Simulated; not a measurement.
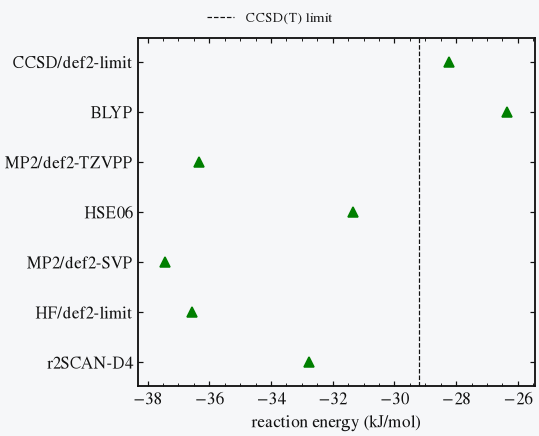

Electronic reaction energy of SnGeH₆O ([OH][GeH2][SnH3]) + H₂Te ([TeH2]) → GeH₄TeO ([OH][GeH2][TeH]) + SnH₄ ([SnH4]) (SMILES in brackets) at several levels (functionals in def2-TZVPP unless a basis is named), isolated molecules at PBE0-D4 triple-zeta geometries, minima by their frequencies, no zero-point or thermal terms. The line is frozen-core CCSD(T) at the basis limit (MP2 extrapolated from triple and quadruple zeta, plus CCSD(T) less MP2 in a smaller set). No dispersion term is added to BLYP and HSE06. The distance of MP2/def2-TZVPP and MP2/def2-SVP to the limit includes basis error. Core potentials past Kr.

What do zero-point energy and temperature add?

Answer. Zero-point change 2.6 kJ/mol; at 298.15 K and 1 bar the CCSD(T) limit plus thermal terms gives an enthalpy of reaction of −28.1 and a free energy of −22.2 kJ/mol (harmonic PBE0-D4 modes, ideal gas).

Which level comes closest to the line (CCSD(T) limit), and which misses most?

Answer. Closest CCSD/def2-limit (−28.2 kJ/mol), against −29.2 kJ/mol; farthest MP2/def2-SVP (−37.4 kJ/mol).

Caveats: no scalar relativity up to krypton; outer-core shells are correlated without core-valence functions, which makes the correlated values less sure; spin-orbit coupling is left out, and with Sn and Te it can shift these values.
